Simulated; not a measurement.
RuCl

```cif
data_structure
_symmetry_space_group_name_H-M 'P 1'
_symmetry_Int_Tables_number 1
_cell_length_a 5.3894
_cell_length_b 5.3894
_cell_length_c 5.3894
_cell_angle_alpha 90.000
_cell_angle_beta 90.000
_cell_angle_gamma 90.000
_cell_volume 156.54
loop_
_atom_site_label
_atom_site_type_symbol
_atom_site_fract_x
_atom_site_fract_y
_atom_site_fract_z
_atom_site_occupancy
Ru1 Ru 0.50000 0.00000 0.00000 1
Ru2 Ru 0.00000 0.50000 0.00000 1
Ru3 Ru 0.00000 0.00000 0.50000 1
Ru4 Ru 0.50000 0.50000 0.50000 1
Cl1 Cl 0.00000 0.00000 0.00000 1
Cl2 Cl 0.50000 0.50000 0.00000 1
Cl3 Cl 0.50000 0.00000 0.50000 1
Cl4 Cl 0.00000 0.50000 0.50000 1
```

Space group Fm-3m; built by placing these elements on a known structure type; computed pressure about −12 GPa in this cell; computed without spin polarisation.

Theory: DFT, PAW plane waves, PBE.

The density is the valence pseudo-density of a PAW calculation; it isn't the true density close to the nuclei.

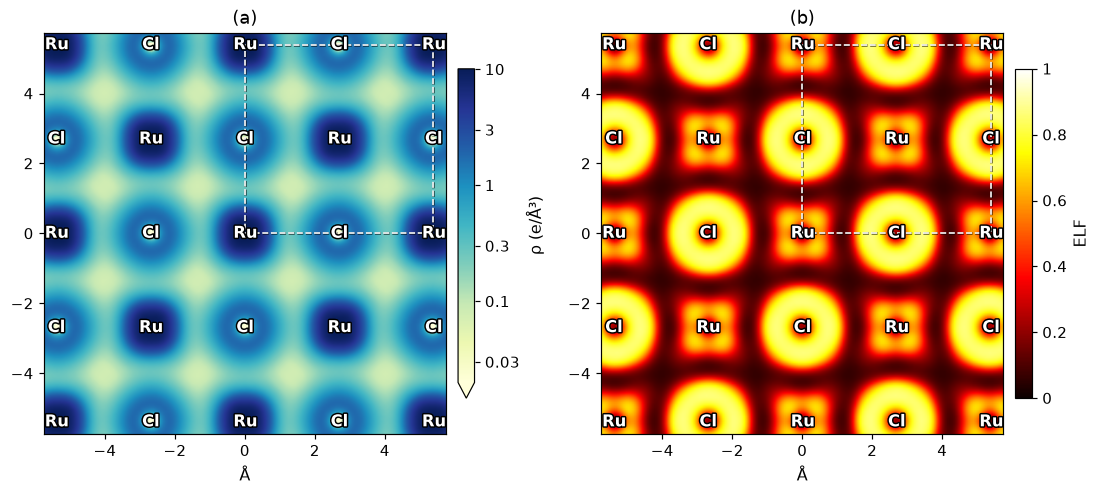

Figure 1. (a) valence electron density; (b) electron localisation function on the (001) plane of the conventional cell.

> What does the map show?

- The plane passes through Ru and Cl nuclei.
- Ru–Cl (2.69 Å): ρ at the midpoint is about 0.28 e/Å³; the ELF peaks at about 0.85 in the valence shell of Cl, 0.7 Å from its nucleus, and drops to about 0.10 between the two atoms.
- Between the atoms the lowest density in this plane is 0.08 e/Å³.
- The features right at Ru lie inside the PAW spheres, where the map follows smoothed inner orbitals and isn't to be read closely.

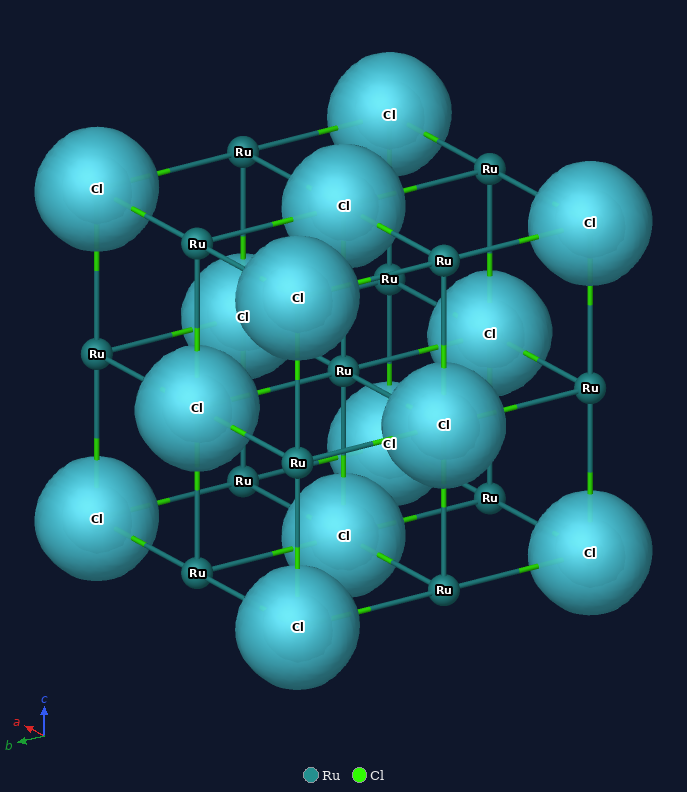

Figure 2. Isosurface of the ELF at 0.8 (cyan), seen at an oblique angle. Core shells and regions of very low density are left out. Sticks mark near contacts.

> Identify the bonds, lone pairs and shells in this picture.

The surface consists of four regions wrapped around Cl (the valence shell of each), counted in one cell of 8 atoms. Any copies at cell faces, edges or corners count once.

> Does the calculation give a band gap?

It is gapless in this calculation (a metal or semimetal); semilocal functionals without U, or without the true magnetic order, often close the gap of such compounds.

> Which way does charge flow, and how much by Bader's partition?

Electrons move from Ru towards Cl. Bader charges: Ru +0.58 and Cl −0.58 e.

Time and hardware: the run behind this (2 atoms in its input) took 5.1 s on 2 threads of AMD EPYC 9R45 (Zen 5), with a peak memory of 0.39 GiB. Launch command: `dft run input.yaml --threads 2 --pin off --max-ram 2560MiB --backend cpu --events-out ev --progress --plain --runs-dir out`. The host was shared, and the program was a development build.
